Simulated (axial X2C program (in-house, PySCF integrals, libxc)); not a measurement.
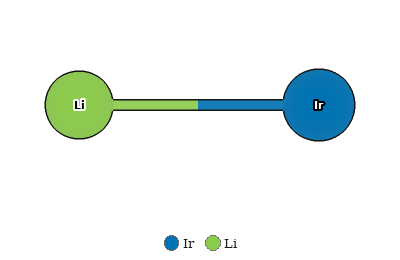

The molecule at the reference distance of 2.523 Å.

# Relativistic diatomic calculation, with input and output: IrLi⁻

- system: IrLi⁻, single determinant with M_S = 3/2 and |Λ| = 3.
- method: HF, spin-free X2C-1e, Ir dyall-acv3z, Li dyall-av3z (cores contracted) (axial X2C program (in-house, PySCF integrals, libxc))

## The input
```
{"zs": [77, 3], "q": -1, "bas": ["dyall-acv3z", "dyall-av3z"], "levels": ["PBE0", "HF", "B97-3"], "cc": true, "r0": 2.55, "thr": -2.0, "nmax": 90, "npts": 10, "nst": 2, "ntry": 6}
```

The line is the task of a batch: nuclear charges, charge, bases, the levels to run, a first guess of the distance and further settings. This report covers HF without spin-orbit coupling. The log is that of the reference distance 2.523 Å.

Hardware: 1 thread of Arm Neoverse V1, 24 GiB of memory available, shared host.

Launched within a batch (the task file carries these settings):
```bash
python <driver script> task.json out
```

## The program's output
```
spin-free X2C-1e  HF
basis functions 238  fitting functions 1129  grid points 5085
iter        total energy     max residual
   1     -17831.599394104     1.09e+00
   2     -17831.637277350     2.12e-02
   3     -17831.638942125     1.26e-01
   4     -17831.640714307     1.93e-02
   5     -17831.640862257     1.38e-03
   6     -17831.640956570     8.36e-03
   7     -17831.641025783     7.91e-03
   8     -17831.641126631     3.69e-03
   9     -17831.641202850     1.36e-03
  10     -17831.641255679     3.55e-03
  11     -17831.641272395     2.03e-03
  12     -17831.641276203     3.03e-04
  13     -17831.641277136     3.17e-04
  14     -17831.641277362     2.23e-04
  15     -17831.641277479     2.92e-05
  16     -17831.641277512     4.60e-05
  17     -17831.641277522     3.29e-05
  18     -17831.641277526     6.29e-06
  19     -17831.641277527     6.33e-06
  20     -17831.641277528     4.43e-06
  21     -17831.641277528     1.00e-06
converged
one-electron -24575.29003546  Coulomb 7044.76588891  exact exchange -349.56736313  xc functional 0.00000000  nuclear repulsion 48.45023215
correlated 11  virtual 299  natural virtual 90  E(MP2) -0.308775855  MP2 remainder -0.013879046
iter   CCSD correlation   residual
   1     -0.276184166   1.46e-01
   2     -0.285336998   6.59e-02
   3     -0.288316075   3.50e-02
   4     -0.288626220   1.45e-02
   5     -0.289051215   7.73e-03
   6     -0.289158703   3.28e-03
   7     -0.289164244   1.41e-03
   8     -0.289187799   6.68e-04
   9     -0.289183157   3.18e-04
  10     -0.289186990   1.10e-04
  11     -0.289185707   4.87e-05
  12     -0.289185724   2.48e-05
  13     -0.289185829   1.16e-05
  14     -0.289185806   5.30e-06
  15     -0.289185843   2.42e-06
  16     -0.289185874   1.12e-06
  17     -0.289185872   5.63e-07
(T) -0.017750131372106907  T1 0.0565  D1 0.1416  max T2 0.064
```

## The points of the curve

```
R (Å)    E (hartree)  dipole (D; origin at the first atom, positive when the second is positive)  highest filled (eV)  lowest empty (eV)
2.372  −17831.637972                                                                      −12.69                −0.51               1.59
2.447  −17831.640009                                                                      −12.36                −0.56               1.59
2.523  −17831.641278                                                                      −12.05                −0.61               1.59
2.611  −17831.642004                                                                      −11.73                −0.67               1.59
2.700  −17831.642112                                                                      −11.45                −0.73               1.59
```

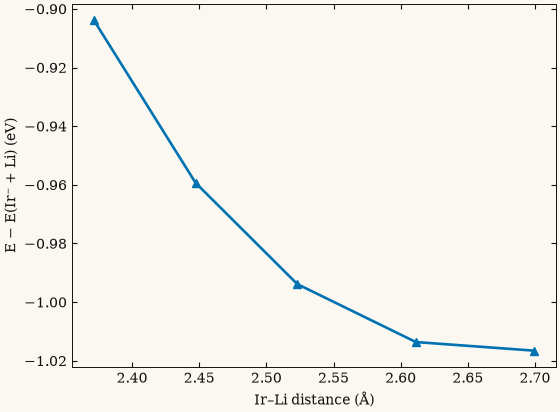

Energy at 5 bond lengths, for one set of occupations held fixed; the line joins the points. The lowest point is at 2.70 Å, the end of the range, so no minimum is bracketed. The lowest point lies 1.02 eV below Ir⁻ + Li.

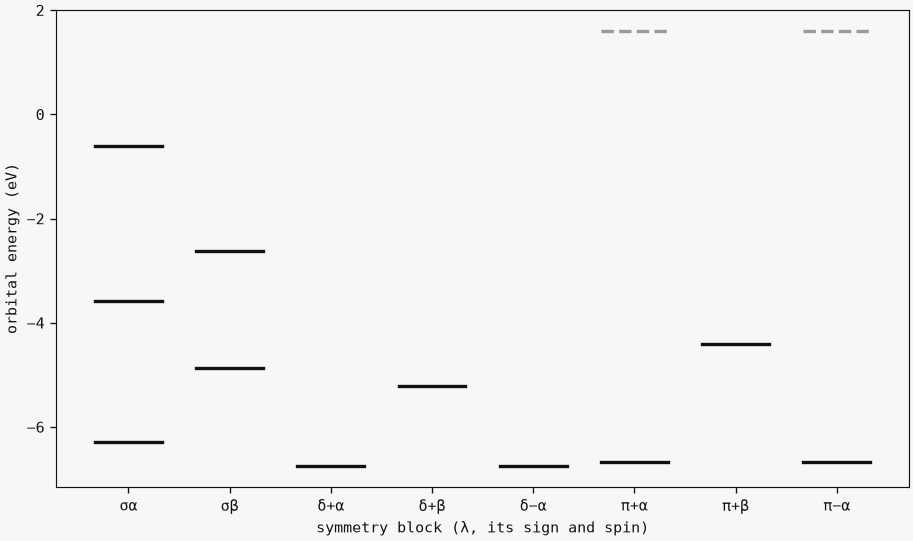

Orbital energies near the frontier at 2.52 Å, filled (solid) and empty (dashed); a label such as π−α means λ = −1 and α spin. The highest filled orbital (σα; 42 % Li p, 36 % Li s) lies at −0.61 eV, the lowest empty one (π−α; 99 % Li p) at 1.59 eV.

## Summary

```
                    quantity      value
                     outcome  converged
largest ⟨S²⟩ along the curve       3.90
                   wall time      9.9 s
                 peak memory   0.77 GiB
```

## Remarks

Hartree–Fock lacks correlation, so it usually binds too weakly. Limits: 5 of the 10 points asked for were kept.
